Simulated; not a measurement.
**Run report: WH$_{3}$SOF$_{5}$, molecular dynamics (part 1 of 3)**

System: WH$_{3}$SOF$_{5}$.
Method: RHF/def2-SVP.

It belongs to a series of runs on one base structure; here: dynamics from the highest image of the converged band. Figures and captions count atoms from 1; the log counts them from 0 in places.

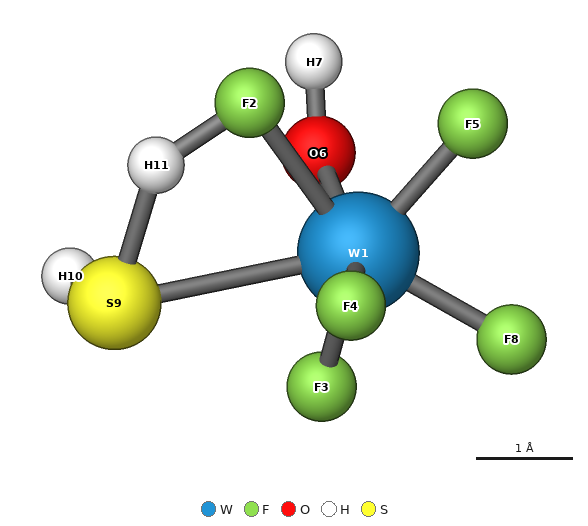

**Figure 1.** The structure as given in the input (ball-and-stick view, seen at a tilt; atoms are numbered from 1 in the order of the input). Sticks mark near contacts.

The input:
```yaml
crystal:
  periodic: [false, false, false]
  atoms:
    - { symbol: W, position_ang: [0.220273, 0.158514, -0.1436] }
    - { symbol: F, position_ang: [-0.354792, 0.437777, 1.900099] }
    - { symbol: F, position_ang: [1.828373, 0.011909, -1.046563] }
    - { symbol: F, position_ang: [-0.383826, 1.89875, -0.139277] }
    - { symbol: F, position_ang: [-1.502611, -0.496247, 0.02164] }
    - { symbol: O, position_ang: [0.725395, -1.446293, 0.597886] }
    - { symbol: H, position_ang: [0.259822, -1.915593, 1.281476] }
    - { symbol: F, position_ang: [-0.29455, 0.08451, -1.907933] }
    - { symbol: S, position_ang: [1.940785, 1.459761, 1.366758] }
    - { symbol: H, position_ang: [2.754678, 0.440639, 1.65808] }
    - { symbol: H, position_ang: [0.647652, 1.003574, 2.135232] }
basis:
  gaussian: { orbitals: def2-SVP }
hamiltonian:
  xc: hf
md:
  timestep: 0.5
  n_steps: 200
  ensemble: nve
  temperature: 300.0
  initial_velocities: maxwell_boltzmann
  seed: 2612
```

Run on 4 threads of Arm Neoverse V1, 24 GiB of memory available, shared host.

Launched with:
```bash
dft run input.yaml --threads 4 --pin off --max-ram 5120MiB --backend cpu --events-out ev --progress --plain --runs-dir out
```

Output:
```
Engine: dft, aarch64-unknown-linux-gnu
Functional definition: HF
  exchange = exact_x
  correlation = 0
1534 factors; integrals over basis functions are off by at most 3.1e-4 eV
mean field evaluation 1: about -28212.5210 eV, gradient 8.0e1 eV
mean field evaluation 2: about -28212.8282 eV, gradient 8.1e1 eV
mean field evaluation 4: about -28224.7595 eV, gradient 6.0e0 eV
mean field evaluation 8: about -28224.9034 eV, gradient 8.9e-1 eV
mean field -28224.90682861 eV, -1037.2461944223 hartree, gradient 8.9e-5 eV, S^2 0.000000; 0 other end points of the search recorded, 0 dependent functions left out
the calculation of the forces begins
reference -28224.90682861 eV, -1037.2461944223 hartree; 43, 43 occupied and 106, 106 virtual orbitals, 1534 factors
md step     0: t =     0.00 fs  T =   300.0 K  F+E_penalty+E_count = -28224.90682861 eV  E_kin = 0.349002 eV  conserved = -28224.55782661 eV  (45 SCF iters)
these checks for a lower state are left out or cut short: starts, cluster_reference, orbital_swaps, neighbouring_geometries, increment
1534 factors; integrals over basis functions are off by at most 3.1e-4 eV
mean field evaluation 16: about -28224.3673 eV, gradient 1.2e-2 eV
mean field -28224.90358628 eV, -1037.2460752689 hartree, gradient 9.6e-6 eV, S^2 0.000000; 0 other end points of the search recorded, 0 dependent functions left out
the calculation of the forces begins
reference -28224.90358628 eV, -1037.2460752689 hartree; 43, 43 occupied and 106, 106 virtual orbitals, 1534 factors
md step     1: t =     0.50 fs  T =   297.3 K  F+E_penalty+E_count = -28224.90358628 eV  E_kin = 0.345808 eV  conserved = -28224.55777871 eV  (44 SCF iters)
[... from here on the SCF iterations and repeated set-up lines of each step are left out, up to the last step ...]
md step     2: t =     1.00 fs  T =   289.7 K  F+E_penalty+E_count = -28224.89467394 eV  E_kin = 0.337020 eV  conserved = -28224.55765418 eV  (44 SCF iters)
md step     3: t =     1.50 fs  T =   279.0 K  F+E_penalty+E_count = -28224.88202160 eV  E_kin = 0.324529 eV  conserved = -28224.55749215 eV  (44 SCF iters)
md step     4: t =     2.00 fs  T =   267.2 K  F+E_penalty+E_count = -28224.86813754 eV  E_kin = 0.310791 eV  conserved = -28224.55734626 eV  (44 SCF iters)
md step     5: t =     2.50 fs  T =   256.2 K  F+E_penalty+E_count = -28224.85527607 eV  E_kin = 0.298012 eV  conserved = -28224.55726411 eV  (44 SCF iters)
md step     6: t =     3.00 fs  T =   247.1 K  F+E_penalty+E_count = -28224.84471180 eV  E_kin = 0.287446 eV  conserved = -28224.55726573 eV  (44 SCF iters)
md step     7: t =     3.50 fs  T =   239.9 K  F+E_penalty+E_count = -28224.83643628 eV  E_kin = 0.279102 eV  conserved = -28224.55733473 eV  (44 SCF iters)
md step     8: t =     4.00 fs  T =   233.8 K  F+E_penalty+E_count = -28224.82940823 eV  E_kin = 0.271981 eV  conserved = -28224.55742741 eV  (44 SCF iters)
md step     9: t =     4.50 fs  T =   227.6 K  F+E_penalty+E_count = -28224.82221628 eV  E_kin = 0.264720 eV  conserved = -28224.55749620 eV  (44 SCF iters)
md step    10: t =     5.00 fs  T =   220.3 K  F+E_penalty+E_count = -28224.81380291 eV  E_kin = 0.256290 eV  conserved = -28224.55751285 eV  (44 SCF iters)
md step    11: t =     5.50 fs  T =   211.8 K  F+E_penalty+E_count = -28224.80389635 eV  E_kin = 0.246417 eV  conserved = -28224.55747938 eV  (44 SCF iters)
md step    12: t =     6.00 fs  T =   202.5 K  F+E_penalty+E_count = -28224.79299413 eV  E_kin = 0.235576 eV  conserved = -28224.55741847 eV  (43 SCF iters)
md step    13: t =     6.50 fs  T =   193.1 K  F+E_penalty+E_count = -28224.78202211 eV  E_kin = 0.224665 eV  conserved = -28224.55735717 eV  (44 SCF iters)
md step    14: t =     7.00 fs  T =   184.5 K  F+E_penalty+E_count = -28224.77193239 eV  E_kin = 0.214622 eV  conserved = -28224.55731039 eV  (44 SCF iters)
md step    15: t =     7.50 fs  T =   177.2 K  F+E_penalty+E_count = -28224.76346512 eV  E_kin = 0.206185 eV  conserved = -28224.55728041 eV  (44 SCF iters)
md step    16: t =     8.00 fs  T =   171.8 K  F+E_penalty+E_count = -28224.75710159 eV  E_kin = 0.199837 eV  conserved = -28224.55726474 eV  (44 SCF iters)
md step    17: t =     8.50 fs  T =   168.3 K  F+E_penalty+E_count = -28224.75309240 eV  E_kin = 0.195828 eV  conserved = -28224.55726417 eV  (45 SCF iters)
md step    18: t =     9.00 fs  T =   166.9 K  F+E_penalty+E_count = -28224.75143431 eV  E_kin = 0.194147 eV  conserved = -28224.55728712 eV  (45 SCF iters)
md step    19: t =     9.50 fs  T =   167.1 K  F+E_penalty+E_count = -28224.75175587 eV  E_kin = 0.194415 eV  conserved = -28224.55734104 eV  (45 SCF iters)
md step    20: t =    10.00 fs  T =   168.3 K  F+E_penalty+E_count = -28224.75320173 eV  E_kin = 0.195775 eV  conserved = -28224.55742688 eV  (69 SCF iters)
md step    21: t =    10.50 fs  T =   169.3 K  F+E_penalty+E_count = -28224.75443112 eV  E_kin = 0.196899 eV  conserved = -28224.55753181 eV  (45 SCF iters)
md step    22: t =    11.00 fs  T =   168.7 K  F+E_penalty+E_count = -28224.75383064 eV  E_kin = 0.196202 eV  conserved = -28224.55762835 eV  (45 SCF iters)
md step    23: t =    11.50 fs  T =   165.3 K  F+E_penalty+E_count = -28224.74995023 eV  E_kin = 0.192269 eV  conserved = -28224.55768103 eV  (45 SCF iters)
md step    24: t =    12.00 fs  T =   158.5 K  F+E_penalty+E_count = -28224.74205687 eV  E_kin = 0.184398 eV  conserved = -28224.55765898 eV  (45 SCF iters)
md step    25: t =    12.50 fs  T =   148.7 K  F+E_penalty+E_count = -28224.73059770 eV  E_kin = 0.173044 eV  conserved = -28224.55755366 eV  (45 SCF iters)
md step    26: t =    13.00 fs  T =   137.5 K  F+E_penalty+E_count = -28224.71731358 eV  E_kin = 0.159923 eV  conserved = -28224.55739019 eV  (45 SCF iters)
md step    27: t =    13.50 fs  T =   126.9 K  F+E_penalty+E_count = -28224.70483404 eV  E_kin = 0.147611 eV  conserved = -28224.55722340 eV  (45 SCF iters)
md step    28: t =    14.00 fs  T =   119.2 K  F+E_penalty+E_count = -28224.69581895 eV  E_kin = 0.138702 eV  conserved = -28224.55711674 eV  (45 SCF iters)
md step    29: t =    14.50 fs  T =   115.9 K  F+E_penalty+E_count = -28224.69198901 eV  E_kin = 0.134879 eV  conserved = -28224.55710960 eV  (45 SCF iters)
md step    30: t =    15.00 fs  T =   117.2 K  F+E_penalty+E_count = -28224.69352661 eV  E_kin = 0.136331 eV  conserved = -28224.55719596 eV  (45 SCF iters)
md step    31: t =    15.50 fs  T =   121.9 K  F+E_penalty+E_count = -28224.69916294 eV  E_kin = 0.141833 eV  conserved = -28224.55732961 eV  (46 SCF iters)
md step    32: t =    16.00 fs  T =   128.5 K  F+E_penalty+E_count = -28224.70688286 eV  E_kin = 0.149434 eV  conserved = -28224.55744936 eV  (46 SCF iters)
md step    33: t =    16.50 fs  T =   135.3 K  F+E_penalty+E_count = -28224.71485394 eV  E_kin = 0.157343 eV  conserved = -28224.55751130 eV  (46 SCF iters)
md step    34: t =    17.00 fs  T =   141.5 K  F+E_penalty+E_count = -28224.72211114 eV  E_kin = 0.164607 eV  conserved = -28224.55750427 eV  (46 SCF iters)
md step    35: t =    17.50 fs  T =   147.2 K  F+E_penalty+E_count = -28224.72874015 eV  E_kin = 0.171292 eV  conserved = -28224.55744831 eV  (46 SCF iters)
md step    36: t =    18.00 fs  T =   153.2 K  F+E_penalty+E_count = -28224.73558136 eV  E_kin = 0.178201 eV  conserved = -28224.55737995 eV  (46 SCF iters)
md step    37: t =    18.50 fs  T =   160.2 K  F+E_penalty+E_count = -28224.74367859 eV  E_kin = 0.186345 eV  conserved = -28224.55733348 eV  (45 SCF iters)
md step    38: t =    19.00 fs  T =   168.8 K  F+E_penalty+E_count = -28224.75375100 eV  E_kin = 0.196423 eV  conserved = -28224.55732823 eV  (45 SCF iters)
md step    39: t =    19.50 fs  T =   179.2 K  F+E_penalty+E_count = -28224.76589223 eV  E_kin = 0.208528 eV  conserved = -28224.55736390 eV  (45 SCF iters)
md step    40: t =    20.00 fs  T =   191.0 K  F+E_penalty+E_count = -28224.77956950 eV  E_kin = 0.222144 eV  conserved = -28224.55742515 eV  (44 SCF iters)
md step    41: t =    20.50 fs  T =   203.2 K  F+E_penalty+E_count = -28224.79385192 eV  E_kin = 0.236359 eV  conserved = -28224.55749255 eV  (44 SCF iters)
md step    42: t =    21.00 fs  T =   215.0 K  F+E_penalty+E_count = -28224.80770284 eV  E_kin = 0.250150 eV  conserved = -28224.55755319 eV  (44 SCF iters)
md step    43: t =    21.50 fs  T =   225.7 K  F+E_penalty+E_count = -28224.82017471 eV  E_kin = 0.262570 eV  conserved = -28224.55760485 eV  (44 SCF iters)
md step    44: t =    22.00 fs  T =   234.5 K  F+E_penalty+E_count = -28224.83045112 eV  E_kin = 0.272802 eV  conserved = -28224.55764960 eV  (44 SCF iters)
md step    45: t =    22.50 fs  T =   240.8 K  F+E_penalty+E_count = -28224.83783071 eV  E_kin = 0.280148 eV  conserved = -28224.55768236 eV  (43 SCF iters)
md step    46: t =    23.00 fs  T =   244.2 K  F+E_penalty+E_count = -28224.84181641 eV  E_kin = 0.284131 eV  conserved = -28224.55768584 eV  (44 SCF iters)
md step    47: t =    23.50 fs  T =   244.8 K  F+E_penalty+E_count = -28224.84238085 eV  E_kin = 0.284742 eV  conserved = -28224.55763878 eV  (44 SCF iters)
md step    48: t =    24.00 fs  T =   243.0 K  F+E_penalty+E_count = -28224.84028005 eV  E_kin = 0.282746 eV  conserved = -28224.55753423 eV  (46 SCF iters)
md step    49: t =    24.50 fs  T =   240.5 K  F+E_penalty+E_count = -28224.83714101 eV  E_kin = 0.279745 eV  conserved = -28224.55739647 eV  (46 SCF iters)
md step    50: t =    25.00 fs  T =   238.8 K  F+E_penalty+E_count = -28224.83508472 eV  E_kin = 0.277804 eV  conserved = -28224.55728077 eV  (46 SCF iters)
md step    51: t =    25.50 fs  T =   239.5 K  F+E_penalty+E_count = -28224.83588583 eV  E_kin = 0.278632 eV  conserved = -28224.55725398 eV  (70 SCF iters)
md step    52: t =    26.00 fs  T =   242.9 K  F+E_penalty+E_count = -28224.83997951 eV  E_kin = 0.282621 eV  conserved = -28224.55735814 eV  (46 SCF iters)
md step    53: t =    26.50 fs  T =   247.8 K  F+E_penalty+E_count = -28224.84586573 eV  E_kin = 0.288292 eV  conserved = -28224.55757362 eV  (46 SCF iters)
md step    54: t =    27.00 fs  T =   251.6 K  F+E_penalty+E_count = -28224.85045492 eV  E_kin = 0.292650 eV  conserved = -28224.55780446 eV  (46 SCF iters)
md step    55: t =    27.50 fs  T =   251.5 K  F+E_penalty+E_count = -28224.85053716 eV  E_kin = 0.292626 eV  conserved = -28224.55791117 eV  (47 SCF iters)
md step    56: t =    28.00 fs  T =   246.7 K  F+E_penalty+E_count = -28224.84483651 eV  E_kin = 0.287038 eV  conserved = -28224.55779803 eV  (46 SCF iters)
md step    57: t =    28.50 fs  T =   238.8 K  F+E_penalty+E_count = -28224.83533909 eV  E_kin = 0.277830 eV  conserved = -28224.55750905 eV  (46 SCF iters)
md step    58: t =    29.00 fs  T =   231.5 K  F+E_penalty+E_count = -28224.82653480 eV  E_kin = 0.269300 eV  conserved = -28224.55723437 eV  (46 SCF iters)
md step    59: t =    29.50 fs  T =   228.1 K  F+E_penalty+E_count = -28224.82258440 eV  E_kin = 0.265415 eV  conserved = -28224.55716966 eV  (46 SCF iters)
md step    60: t =    30.00 fs  T =   229.6 K  F+E_penalty+E_count = -28224.82447623 eV  E_kin = 0.267134 eV  conserved = -28224.55734250 eV  (46 SCF iters)
md step    61: t =    30.50 fs  T =   233.8 K  F+E_penalty+E_count = -28224.82961965 eV  E_kin = 0.272022 eV  conserved = -28224.55759766 eV  (47 SCF iters)
md step    62: t =    31.00 fs  T =   237.6 K  F+E_penalty+E_count = -28224.83410316 eV  E_kin = 0.276356 eV  conserved = -28224.55774754 eV  (46 SCF iters)
md step    63: t =    31.50 fs  T =   238.8 K  F+E_penalty+E_count = -28224.83550956 eV  E_kin = 0.277798 eV  conserved = -28224.55771116 eV  (46 SCF iters)
md step    64: t =    32.00 fs  T =   237.9 K  F+E_penalty+E_count = -28224.83423648 eV  E_kin = 0.276707 eV  conserved = -28224.55752974 eV  (46 SCF iters)
md step    65: t =    32.50 fs  T =   237.0 K  F+E_penalty+E_count = -28224.83296532 eV  E_kin = 0.275660 eV  conserved = -28224.55730504 eV  (46 SCF iters)
md step    66: t =    33.00 fs  T =   239.0 K  F+E_penalty+E_count = -28224.83512923 eV  E_kin = 0.277991 eV  conserved = -28224.55713794 eV  (45 SCF iters)
md step    67: t =    33.50 fs  T =   246.0 K  F+E_penalty+E_count = -28224.84332410 eV  E_kin = 0.286228 eV  conserved = -28224.55709652 eV  (45 SCF iters)
md step    68: t =    34.00 fs  T =   258.7 K  F+E_penalty+E_count = -28224.85819829 eV  E_kin = 0.300991 eV  conserved = -28224.55720745 eV  (45 SCF iters)
md step    69: t =    34.50 fs  T =   275.6 K  F+E_penalty+E_count = -28224.87801987 eV  E_kin = 0.320569 eV  conserved = -28224.55745116 eV  (46 SCF iters)
md step    70: t =    35.00 fs  T =   293.3 K  F+E_penalty+E_count = -28224.89900988 eV  E_kin = 0.341253 eV  conserved = -28224.55775726 eV  (46 SCF iters)
md step    71: t =    35.50 fs  T =   308.2 K  F+E_penalty+E_count = -28224.91650418 eV  E_kin = 0.358499 eV  conserved = -28224.55800517 eV  (47 SCF iters)
md step    72: t =    36.00 fs  T =   317.0 K  F+E_penalty+E_count = -28224.92688145 eV  E_kin = 0.368831 eV  conserved = -28224.55805037 eV  (47 SCF iters)
md step    73: t =    36.50 fs  T =   319.7 K  F+E_penalty+E_count = -28224.92976591 eV  E_kin = 0.371965 eV  conserved = -28224.55780060 eV  (46 SCF iters)
md step    74: t =    37.00 fs  T =   319.7 K  F+E_penalty+E_count = -28224.92929091 eV  E_kin = 0.371965 eV  conserved = -28224.55732589 eV  (46 SCF iters)
md step    75: t =    37.50 fs  T =   323.2 K  F+E_penalty+E_count = -28224.93285306 eV  E_kin = 0.375959 eV  conserved = -28224.55689448 eV  (46 SCF iters)
md step    76: t =    38.00 fs  T =   335.4 K  F+E_penalty+E_count = -28224.94700464 eV  E_kin = 0.390188 eV  conserved = -28224.55681643 eV  (46 SCF iters)
md step    77: t =    38.50 fs  T =   357.3 K  F+E_penalty+E_count = -28224.97288555 eV  E_kin = 0.415709 eV  conserved = -28224.55717653 eV  (45 SCF iters)
md step    78: t =    39.00 fs  T =   384.5 K  F+E_penalty+E_count = -28225.00500994 eV  E_kin = 0.447265 eV  conserved = -28224.55774520 eV  (45 SCF iters)
md step    79: t =    39.50 fs  T =   409.6 K  F+E_penalty+E_count = -28225.03463612 eV  E_kin = 0.476453 eV  conserved = -28224.55818337 eV  (45 SCF iters)
md step    80: t =    40.00 fs  T =   426.8 K  F+E_penalty+E_count = -28225.05484367 eV  E_kin = 0.496547 eV  conserved = -28224.55829660 eV  (45 SCF iters)
md step    81: t =    40.50 fs  T =   434.5 K  F+E_penalty+E_count = -28225.06360685 eV  E_kin = 0.505502 eV  conserved = -28224.55810457 eV  (44 SCF iters)
md step    82: t =    41.00 fs  T =   434.9 K  F+E_penalty+E_count = -28225.06367747 eV  E_kin = 0.505927 eV  conserved = -28224.55775095 eV  (71 SCF iters)
md step    83: t =    41.50 fs  T =   432.4 K  F+E_penalty+E_count = -28225.06046671 eV  E_kin = 0.503072 eV  conserved = -28224.55739455 eV  (44 SCF iters)
md step    84: t =    42.00 fs  T =   431.9 K  F+E_penalty+E_count = -28225.05955709 eV  E_kin = 0.502405 eV  conserved = -28224.55715168 eV  (44 SCF iters)
md step    85: t =    42.50 fs  T =   436.4 K  F+E_penalty+E_count = -28225.06479909 eV  E_kin = 0.507715 eV  conserved = -28224.55708447 eV  (45 SCF iters)
md step    86: t =    43.00 fs  T =   447.0 K  F+E_penalty+E_count = -28225.07727069 eV  E_kin = 0.520067 eV  conserved = -28224.55720321 eV  (45 SCF iters)
md step    87: t =    43.50 fs  T =   462.1 K  F+E_penalty+E_count = -28225.09510250 eV  E_kin = 0.537634 eV  conserved = -28224.55746801 eV  (46 SCF iters)
md step    88: t =    44.00 fs  T =   478.2 K  F+E_penalty+E_count = -28225.11415268 eV  E_kin = 0.556367 eV  conserved = -28224.55778600 eV  (45 SCF iters)
```

Run time: the run behind this (11 atoms in its input) took 7 min on 4 threads of Arm Neoverse V1. The machine was shared, so the time is rough. The program was a development build.
